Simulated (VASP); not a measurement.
# Geometry relaxation of HfTi2S5 (part 1 of 7)

HfTi2S5 (8 atoms in the cell), computed with Kohn-Sham DFT of a periodic cell, PBE, VASP PAW PBE potentials, recommended, no spin polarisation (VASP 6.6.1).

The structure was built on a prototype by a generator; it need not be a known phase. The run did not end well.

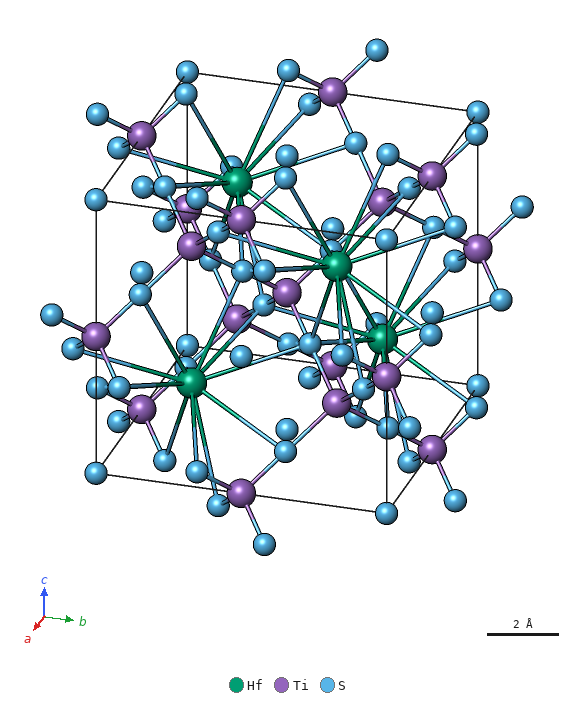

**Figure 1.** The structure as given in the input (ball-and-stick view of the cell 4 times as large as that of the calculation, set on its symmetry axes, seen at an oblique angle; bonded neighbours outside the cell are drawn too). An atom can appear more than once, as a periodic image.

### INCAR
```
ALGO = Fast ; EDIFF = 1E-4
EDIFFG = -0.08 ; ENCUT = 520
GGA = PE ; IBRION = 2
ISIF = 3 ; ISMEAR = 0
LASPH = True ; LCHARG = False
LREAL = False ; LWAVE = False
NELM = 60 ; NSW = 24
PREC = Normal ; SIGMA = 0.15
```

### KPOINTS
```
k-points
0
Gamma
  3 3 3
```

### POSCAR
```
HfTi2S5
1.0
    0.0000000000      4.2945693300      4.2945693300
    4.2945693300      0.0000000000      4.2945693300
    4.2945693300      4.2945693300      0.0000000000
Hf Ti S
1 2 5
Direct
    0.2500000000      0.2500000000      0.2500000000
    0.5000000000      0.5000000000      0.5000000000
    0.7500000000      0.7500000000      0.7500000000
    0.6158612700      0.1524161900      0.6158612700
    0.6158612700      0.6158612700      0.6158612700
    0.1524161900      0.6158612700      0.6158612700
    0.6158612700      0.6158612700      0.1524161900
    0.0000000000      0.0000000000      0.0000000000
```

Launch command:
```bash
cat potpaw_PBE.64/Hf_pv/POTCAR potpaw_PBE.64/Ti_sv/POTCAR potpaw_PBE.64/S/POTCAR > POTCAR
mpirun -np 1 vasp_std > vasp.out
```

### OSZICAR
```
N       E                     dE             d eps       ncg     rms          rms(c)
DAV:   1     0.720420107046E+03    0.72042E+03   -0.31166E+04   304   0.168E+03
DAV:   2     0.569430466322E+02   -0.66348E+03   -0.64361E+03   330   0.478E+02
DAV:   3    -0.306488468542E+02   -0.87592E+02   -0.85679E+02   480   0.151E+02
DAV:   4    -0.396356520760E+02   -0.89868E+01   -0.89364E+01   466   0.401E+01
DAV:   5    -0.400218879840E+02   -0.38624E+00   -0.38607E+00   436   0.682E+00    0.577E+01
RMM:   6    -0.286622662254E+02    0.11360E+02   -0.41699E+01   415   0.272E+01    0.389E+01
RMM:   7    -0.279610734206E+02    0.70119E+00   -0.27931E+01   413   0.281E+01    0.180E+01
RMM:   8    -0.289214609572E+02   -0.96039E+00   -0.19513E+01   449   0.166E+01    0.109E+01
RMM:   9    -0.289822021817E+02   -0.60741E-01   -0.85598E+00   446   0.696E+00    0.971E+00
RMM:  10    -0.283858433382E+02    0.59636E+00   -0.17959E+00   452   0.365E+00    0.821E+00
RMM:  11    -0.286740086111E+02   -0.28817E+00   -0.49394E+00   460   0.794E+00    0.487E+00
RMM:  12    -0.284480986295E+02    0.22591E+00   -0.70958E-01   427   0.335E+00    0.285E+00
RMM:  13    -0.282692994368E+02    0.17880E+00   -0.19940E+00   453   0.328E+00    0.166E+00
RMM:  14    -0.282461696983E+02    0.23130E-01   -0.51269E-01   463   0.145E+00    0.881E-01
RMM:  15    -0.282648353422E+02   -0.18666E-01   -0.33245E-01   453   0.877E-01    0.725E-01
RMM:  16    -0.282678655991E+02   -0.30303E-02   -0.16222E-01   439   0.638E-01    0.719E-01
RMM:  17    -0.282894438915E+02   -0.21578E-01   -0.24001E-01   470   0.106E+00    0.689E-01
RMM:  18    -0.282792849777E+02    0.10159E-01   -0.65885E-02   387   0.525E-01    0.498E-01
RMM:  19    -0.282864525430E+02   -0.71676E-02   -0.72810E-02   397   0.280E-01    0.525E-01
RMM:  20    -0.282883942023E+02   -0.19417E-02   -0.47903E-02   387   0.236E-01    0.430E-01
RMM:  21    -0.282942781531E+02   -0.58840E-02   -0.61061E-02   364   0.204E-01    0.437E-01
RMM:  22    -0.282973786691E+02   -0.31005E-02   -0.29952E-02   255   0.160E-01    0.503E-01
RMM:  23    -0.283027503806E+02   -0.53717E-02   -0.38866E-02   328   0.192E-01    0.675E-01
RMM:  24    -0.283059375132E+02   -0.31871E-02   -0.25375E-02   273   0.147E-01    0.730E-01
RMM:  25    -0.283093089481E+02   -0.33714E-02   -0.27927E-02   256   0.130E-01    0.801E-01
RMM:  26    -0.283089835337E+02    0.32541E-03   -0.23684E-02   381   0.241E-01    0.556E-01
RMM:  27    -0.283095503978E+02   -0.56686E-03   -0.31213E-02   387   0.245E-01    0.391E-01
RMM:  28    -0.283107934163E+02   -0.12430E-02   -0.16671E-02   242   0.128E-01    0.398E-01
RMM:  29    -0.283127403425E+02   -0.19469E-02   -0.18972E-02   237   0.997E-02    0.420E-01
RMM:  30    -0.283145661374E+02   -0.18258E-02   -0.13348E-02   235   0.910E-02    0.455E-01
RMM:  31    -0.283131046294E+02    0.14615E-02   -0.12174E-02   314   0.114E-01    0.403E-01
RMM:  32    -0.283122645553E+02    0.84007E-03   -0.97005E-03   344   0.124E-01    0.339E-01
RMM:  33    -0.283114171546E+02    0.84740E-03   -0.10508E-02   380   0.158E-01    0.229E-01
RMM:  34    -0.283116677374E+02   -0.25058E-03   -0.70311E-03   312   0.112E-01    0.181E-01
RMM:  35    -0.283126233631E+02   -0.95563E-03   -0.63542E-03   218   0.779E-02    0.182E-01
RMM:  36    -0.283136616271E+02   -0.10383E-02   -0.52304E-03   206   0.745E-02    0.196E-01
RMM:  37    -0.283144143005E+02   -0.75267E-03   -0.66824E-03   235   0.799E-02    0.201E-01
RMM:  38    -0.283146583431E+02   -0.24404E-03   -0.40648E-03   186   0.647E-02    0.200E-01
RMM:  39    -0.283150206877E+02   -0.36234E-03   -0.38324E-03   154   0.550E-02    0.210E-01
RMM:  40    -0.283152198440E+02   -0.19916E-03   -0.27430E-03   136   0.511E-02    0.213E-01
RMM:  41    -0.283155022289E+02   -0.28238E-03   -0.30303E-03   123   0.492E-02    0.219E-01
RMM:  42    -0.283155688655E+02   -0.66637E-04   -0.16571E-03   155   0.527E-02    0.219E-01
RMM:  43    -0.283157055640E+02   -0.13670E-03   -0.29931E-03   157   0.547E-02    0.218E-01
RMM:  44    -0.283156757248E+02    0.29839E-04   -0.71431E-04   135   0.514E-02
   1 F= -.28315676E+02 E0= -.28256167E+02  d E =-.283157E+02
       N       E                     dE             d eps       ncg     rms          rms(c)
DAV:   1    -0.399197849054E+03   -0.37088E+03   -0.97234E+03   390   0.822E+02    0.245E+02
RMM:   2     0.728027023502E+02    0.47200E+03   -0.13044E+03   465   0.274E+02    0.120E+02
RMM:   3    -0.130453463937E+02   -0.85848E+02   -0.70995E+02   458   0.131E+02    0.107E+02
RMM:   4     0.210765305432E+02    0.34122E+02   -0.32909E+02   459   0.963E+01    0.724E+01
RMM:   5     0.244980381296E+02    0.34215E+01   -0.12101E+02   465   0.519E+01    0.678E+01
RMM:   6     0.397820021937E+01   -0.20520E+02   -0.16028E+02   473   0.712E+01    0.480E+01
RMM:   7     0.261394406730E+01   -0.13643E+01   -0.10037E+02   453   0.324E+01    0.386E+01
RMM:   8     0.220729656051E+02    0.19459E+02   -0.64606E+01   451   0.315E+01    0.259E+01
RMM:   9     0.206366257729E+02   -0.14363E+01   -0.37150E+01   464   0.216E+01    0.209E+01
RMM:  10     0.208524722253E+02    0.21585E+00   -0.16781E+01   475   0.198E+01    0.139E+01
RMM:  11     0.194546346176E+02   -0.13978E+01   -0.16954E+01   491   0.151E+01    0.954E+00
RMM:  12     0.178956620201E+02   -0.15590E+01   -0.16191E+01   505   0.138E+01    0.847E+00
RMM:  13     0.168934135745E+02   -0.10022E+01   -0.99255E+00   463   0.135E+01    0.856E+00
RMM:  14     0.154272032455E+02   -0.14662E+01   -0.11385E+01   471   0.127E+01    0.568E+00
RMM:  15     0.146351353168E+02   -0.79207E+00   -0.89899E+00   477   0.118E+01    0.563E+00
RMM:  16     0.138811223181E+02   -0.75401E+00   -0.68991E+00   504   0.110E+01    0.704E+00
RMM:  17     0.132542685990E+02   -0.62685E+00   -0.47607E+00   481   0.110E+01    0.806E+00
RMM:  18     0.135833957125E+02    0.32913E+00   -0.22980E+00   464   0.111E+01    0.418E+00
RMM:  19     0.133372832583E+02   -0.24611E+00   -0.31638E+00   491   0.960E+00    0.366E+00
RMM:  20     0.130405381813E+02   -0.29675E+00   -0.28157E+00   494   0.916E+00    0.392E+00
RMM:  21     0.127760027521E+02   -0.26454E+00   -0.25835E+00   478   0.876E+00    0.424E+00
RMM:  22     0.129895643573E+02    0.21356E+00   -0.72388E-01   530   0.104E+01    0.329E+00
RMM:  23     0.125647400625E+02   -0.42482E+00   -0.36807E+00   490   0.778E+00    0.494E+00
RMM:  24     0.126501149960E+02    0.85375E-01    0.18159E-01   480   0.749E+00    0.359E+00
RMM:  25     0.124696095346E+02   -0.18051E+00   -0.20005E+00   483   0.716E+00    0.353E+00
RMM:  26     0.124104530455E+02   -0.59156E-01   -0.77686E-01   462   0.680E+00    0.372E+00
RMM:  27     0.122439014119E+02   -0.16655E+00   -0.16423E+00   436   0.655E+00    0.418E+00
RMM:  28     0.122485366894E+02    0.46353E-02   -0.61659E-01   483   0.668E+00    0.302E+00
RMM:  29     0.121151638617E+02   -0.13337E+00   -0.16853E+00   485   0.660E+00    0.250E+00
RMM:  30     0.120494827796E+02   -0.65681E-01   -0.94854E-01   477   0.641E+00    0.267E+00
RMM:  31     0.118603740472E+02   -0.18911E+00   -0.17126E+00   494   0.654E+00    0.298E+00
RMM:  32     0.119648605661E+02    0.10449E+00    0.35491E-02   527   0.655E+00    0.261E+00
RMM:  33     0.119445004011E+02   -0.20360E-01   -0.10841E+00   545   0.636E+00    0.246E+00
RMM:  34     0.118648160634E+02   -0.79684E-01   -0.83178E-01   488   0.587E+00    0.248E+00
RMM:  35     0.117984041084E+02   -0.66412E-01   -0.86169E-01   492   0.578E+00    0.282E+00
RMM:  36     0.117622948989E+02   -0.36109E-01   -0.62751E-01   469   0.554E+00    0.255E+00
RMM:  37     0.116971289981E+02   -0.65166E-01   -0.83171E-01   423   0.540E+00    0.259E+00
RMM:  38     0.116245664481E+02   -0.72563E-01   -0.81852E-01   482   0.545E+00    0.293E+00
RMM:  39     0.115874805999E+02   -0.37086E-01   -0.54498E-01   429   0.523E+00    0.290E+00
RMM:  40     0.115662097828E+02   -0.21271E-01   -0.39068E-01   391   0.516E+00    0.292E+00
RMM:  41     0.115025093086E+02   -0.63700E-01   -0.89275E-01   415   0.509E+00    0.282E+00
RMM:  42     0.115295683392E+02    0.27059E-01   -0.23201E-01   473   0.520E+00    0.237E+00
RMM:  43     0.114620085348E+02   -0.67560E-01   -0.89447E-01   489   0.512E+00    0.244E+00
RMM:  44     0.114360780634E+02   -0.25930E-01   -0.46729E-01   444   0.507E+00    0.236E+00
RMM:  45     0.113784605183E+02   -0.57618E-01   -0.79816E-01   453   0.508E+00    0.223E+00
RMM:  46     0.113291845186E+02   -0.49276E-01   -0.66761E-01   421   0.504E+00    0.212E+00
RMM:  47     0.112691875012E+02   -0.59997E-01   -0.79434E-01   426   0.500E+00    0.202E+00
RMM:  48     0.112073379772E+02   -0.61850E-01   -0.78203E-01   396   0.494E+00    0.208E+00
RMM:  49     0.111397061723E+02   -0.67632E-01   -0.84741E-01   394   0.487E+00    0.216E+00
RMM:  50     0.110915916012E+02   -0.48115E-01   -0.66099E-01   383   0.484E+00    0.213E+00
RMM:  51     0.110306173260E+02   -0.60974E-01   -0.77635E-01   393   0.482E+00    0.207E+00
RMM:  52     0.109370776324E+02   -0.93540E-01   -0.90399E-01   475   0.512E+00    0.190E+00
RMM:  53     0.108724219554E+02   -0.64656E-01   -0.81582E-01   404   0.491E+00    0.193E+00
RMM:  54     0.108274745824E+02   -0.44947E-01   -0.70352E-01   398   0.485E+00    0.197E+00
RMM:  55     0.107577234513E+02   -0.69751E-01   -0.86912E-01   382   0.477E+00    0.204E+00
RMM:  56     0.107101292332E+02   -0.47594E-01   -0.68083E-01   378   0.475E+00    0.210E+00
RMM:  57     0.106229716876E+02   -0.87158E-01   -0.85235E-01   404   0.481E+00    0.211E+00
RMM:  58     0.105677185707E+02   -0.55253E-01   -0.73326E-01   382   0.475E+00    0.220E+00
RMM:  59     0.104996952203E+02   -0.68023E-01   -0.91367E-01   383   0.473E+00    0.226E+00
RMM:  60     0.104315997884E+02   -0.68095E-01   -0.71940E-01   383   0.473E+00
   2 F= 0.10431600E+02 E0= 0.10476927E+02  d E =0.387473E+02
       N       E                     dE             d eps       ncg     rms          rms(c)
DAV:   1    -0.563695125693E+02   -0.66869E+02   -0.75121E+02   480   0.131E+02    0.394E+01
RMM:   2    -0.226986204370E+02    0.33671E+02   -0.14643E+02   405   0.677E+01    0.157E+01
RMM:   3    -0.191212464433E+02    0.35774E+01   -0.46605E+01   450   0.534E+01    0.173E+01
RMM:   4    -0.210450072258E+02   -0.19238E+01   -0.28408E+01   482   0.299E+01    0.107E+01
RMM:   5    -0.236286552792E+02   -0.25836E+01   -0.25220E+01   460   0.220E+01    0.753E+00
RMM:   6    -0.243926700061E+02   -0.76401E+00   -0.15566E+01   457   0.186E+01    0.584E+00
RMM:   7    -0.272022576898E+02   -0.28096E+01   -0.28142E+01   484   0.153E+01    0.440E+00
RMM:   8    -0.294248307225E+02   -0.22226E+01   -0.22713E+01   480   0.114E+01    0.595E+00
RMM:   9    -0.327089870938E+02   -0.32842E+01   -0.18897E+01   466   0.130E+01    0.105E+01
RMM:  10    -0.332991950190E+02   -0.59021E+00   -0.17618E+01   463   0.986E+00    0.123E+01
RMM:  11    -0.341669432108E+02   -0.86775E+00   -0.13211E+01   481   0.764E+00    0.151E+01
RMM:  12    -0.421839377390E+02   -0.80170E+01   -0.22996E+01   472   0.150E+01    0.234E+01
RMM:  13    -0.447285047973E+02   -0.25446E+01   -0.22178E+01   490   0.110E+01    0.273E+01
RMM:  14    -0.458370039229E+02   -0.11085E+01   -0.18075E+01   484   0.926E+00    0.310E+01
RMM:  15    -0.391822824817E+02    0.66547E+01   -0.81049E+00   473   0.934E+00    0.298E+01
RMM:  16    -0.386721223817E+02    0.51016E+00   -0.73040E+00   479   0.541E+00    0.297E+01
RMM:  17    -0.359980922409E+02    0.26740E+01   -0.63389E+00   460   0.598E+00    0.279E+01
RMM:  18    -0.417497415749E+02   -0.57516E+01   -0.53785E+00   475   0.821E+00    0.305E+01
RMM:  19    -0.601088910285E+02   -0.18359E+02   -0.28633E+01   512   0.158E+01    0.384E+01
RMM:  20    -0.558572925214E+02    0.42516E+01   -0.10494E+01   485   0.898E+00    0.389E+01
RMM:  21    -0.545874186185E+02    0.12699E+01   -0.78858E+00   485   0.650E+00    0.407E+01
RMM:  22    -0.417422504428E+02    0.12845E+02   -0.72470E+00   517   0.969E+00    0.374E+01
RMM:  23    -0.429179594296E+02   -0.11757E+01   -0.42262E+00   488   0.447E+00    0.374E+01
RMM:  24    -0.417197160951E+02    0.11982E+01   -0.32139E+00   482   0.419E+00    0.367E+01
RMM:  25    -0.446010845610E+02   -0.28814E+01   -0.26787E+00   482   0.412E+00    0.376E+01
RMM:  26    -0.407788030268E+02    0.38223E+01   -0.24748E+00   470   0.418E+00    0.362E+01
RMM:  27    -0.402557800457E+02    0.52302E+00   -0.24684E+00   511   0.364E+00    0.356E+01
RMM:  28    -0.282078650375E+02    0.12048E+02   -0.20030E+01   529   0.122E+01    0.559E+00
RMM:  29    -0.326817138299E+02   -0.44738E+01   -0.65100E+00   539   0.912E+00    0.271E+01
RMM:  30    -0.323584233188E+02    0.32329E+00   -0.26628E+01   555   0.145E+01    0.868E+00
RMM:  31    -0.379861107557E+02   -0.56277E+01   -0.26454E+01   518   0.998E+00    0.118E+01
RMM:  32    -0.381789158792E+02   -0.19281E+00   -0.74099E+00   481   0.499E+00    0.118E+01
RMM:  33    -0.387294475779E+02   -0.55053E+00   -0.26770E+00   462   0.333E+00    0.121E+01
RMM:  34    -0.388848299605E+02   -0.15538E+00   -0.15007E+00   446   0.229E+00    0.122E+01
RMM:  35    -0.378495299991E+02    0.10353E+01   -0.87583E-01   465   0.218E+00    0.119E+01
RMM:  36    -0.376578272692E+02    0.19170E+00   -0.96428E-01   506   0.202E+00    0.121E+01
RMM:  37    -0.458384339993E+02   -0.81806E+01   -0.36710E+00   547   0.778E+00    0.154E+01
RMM:  38    -0.473740060460E+02   -0.15356E+01   -0.22827E+00   526   0.361E+00    0.160E+01
RMM:  39    -0.461397253765E+02    0.12343E+01   -0.95747E-01   486   0.219E+00    0.159E+01
RMM:  40    -0.462214576729E+02   -0.81732E-01   -0.59665E-01   451   0.140E+00    0.160E+01
RMM:  41    -0.463139107450E+02   -0.92453E-01   -0.40288E-01   414   0.114E+00    0.161E+01
RMM:  42    -0.466742106751E+02   -0.36030E+00   -0.30359E-01   436   0.103E+00    0.162E+01
RMM:  43    -0.469502084727E+02   -0.27600E+00   -0.23704E-01   431   0.896E-01    0.162E+01
RMM:  44    -0.487030367577E+02   -0.17528E+01   -0.34647E-01   528   0.171E+00    0.167E+01
RMM:  45    -0.487843776428E+02   -0.81341E-01   -0.48795E-01   528   0.156E+00    0.168E+01
RMM:  46    -0.488189852745E+02   -0.34608E-01   -0.22934E-01   439   0.870E-01    0.168E+01
RMM:  47    -0.456265872201E+02    0.31924E+01   -0.40977E-01   519   0.240E+00    0.161E+01
RMM:  48    -0.458690074222E+02   -0.24242E+00   -0.17448E-01   478   0.861E-01    0.162E+01
RMM:  49    -0.460001835481E+02   -0.13118E+00   -0.11580E-01   447   0.639E-01    0.162E+01
RMM:  50    -0.457148926852E+02    0.28529E+00   -0.10495E-01   481   0.686E-01    0.162E+01
RMM:  51    -0.448398825616E+02    0.87501E+00   -0.27067E-01   564   0.158E+00    0.163E+01
RMM:  52    -0.436720892626E+02    0.11678E+01   -0.38723E-01   549   0.150E+00    0.164E+01
RMM:  53    -0.428298519509E+02    0.84224E+00   -0.78576E-01   579   0.247E+00    0.171E+01
RMM:  54    -0.428411030918E+02   -0.11251E-01   -0.15034E-01   460   0.905E-01    0.171E+01
RMM:  55    -0.428223799318E+02    0.18723E-01   -0.81729E-02   437   0.534E-01    0.171E+01
RMM:  56    -0.422692366043E+02    0.55314E+00   -0.62173E-02   482   0.779E-01    0.170E+01
RMM:  57    -0.410949933803E+02    0.11742E+01   -0.21603E-01   557   0.184E+00    0.162E+01
RMM:  58    -0.411225627014E+02   -0.27569E-01   -0.42711E-02   471   0.622E-01    0.162E+01
RMM:  59    -0.410365220007E+02    0.86041E-01   -0.26122E-02   429   0.367E-01    0.162E+01
RMM:  60    -0.409758925478E+02    0.60629E-01   -0.25155E-02   453   0.369E-01
   3 F= -.40975893E+02 E0= -.40915656E+02  d E =-.126602E+02
       N       E                     dE             d eps       ncg     rms          rms(c)
DAV:   1    -0.675043782166E+02   -0.26468E+02   -0.54365E+02   416   0.158E+02    0.495E+01
RMM:   2    -0.335006362365E+02    0.34004E+02   -0.81366E+01   439   0.572E+01    0.174E+01
RMM:   3    -0.350706691842E+02   -0.15700E+01   -0.39311E+01   458   0.375E+01    0.122E+01
RMM:   4    -0.252552347566E+02    0.98154E+01    0.47513E+01   466   0.256E+01    0.127E+01
RMM:   5    -0.205463863085E+02    0.47088E+01    0.41099E+01   511   0.177E+01    0.128E+01
RMM:   6    -0.200904841136E+02    0.45590E+00    0.46872E+00   539   0.123E+01    0.131E+01
RMM:   7    -0.255556273774E+02   -0.54651E+01   -0.12343E+01   489   0.186E+01    0.149E+01
RMM:   8    -0.173150154655E+02    0.82406E+01   -0.79202E+00   508   0.270E+01    0.153E+01
RMM:   9    -0.241002111766E+02   -0.67852E+01    0.13899E+01   511   0.330E+01    0.299E+01
RMM:  10    -0.165923547342E+02    0.75079E+01   -0.25411E+00   473   0.164E+01    0.245E+01
RMM:  11    -0.159850967109E+02    0.60726E+00    0.18981E-01   521   0.131E+01    0.240E+01
RMM:  12    -0.210450201000E+02   -0.50599E+01   -0.20542E+00   509   0.168E+01    0.297E+01
RMM:  13    -0.264246952195E+02   -0.53797E+01   -0.25478E+00   476   0.135E+01    0.315E+01
RMM:  14    -0.278055409928E+02   -0.13808E+01   -0.46847E-01   494   0.114E+01    0.314E+01
RMM:  15    -0.271520134169E+02    0.65353E+00   -0.27651E+00   482   0.125E+01    0.326E+01
RMM:  16    -0.423039870068E+02   -0.15152E+02   -0.37971E+00   482   0.130E+01    0.314E+01
RMM:  17    -0.330438541400E+02    0.92601E+01   -0.35030E+00   510   0.137E+01    0.284E+01
RMM:  18    -0.340272694269E+02   -0.98342E+00   -0.81316E-01   486   0.102E+01    0.276E+01
RMM:  19    -0.315819249624E+02    0.24453E+01   -0.94052E-01   484   0.101E+01    0.263E+01
RMM:  20    -0.286875586373E+02    0.28944E+01   -0.10346E+00   482   0.102E+01    0.243E+01
RMM:  21    -0.229828470388E+02    0.57047E+01   -0.19291E+00   498   0.120E+01    0.211E+01
RMM:  22    -0.219222269322E+02    0.10606E+01   -0.36733E-01   500   0.111E+01    0.202E+01
RMM:  23    -0.212569033479E+02    0.66532E+00   -0.92879E-01   488   0.945E+00    0.196E+01
RMM:  24    -0.167645923715E+02    0.44923E+01   -0.31794E+00   512   0.163E+01    0.164E+01
RMM:  25    -0.150163992117E+02    0.17482E+01   -0.15635E+00   488   0.112E+01    0.126E+01
RMM:  26    -0.151775503528E+02   -0.16115E+00   -0.29791E-02   498   0.103E+01    0.135E+01
```

Time and hardware: the PBE cell relaxation behind this (8 atoms in its input) lasted 46 min of wall time on one MPI rank of Intel Xeon Platinum 8488C (Sapphire Rapids). The host was shared, so the time is rough.
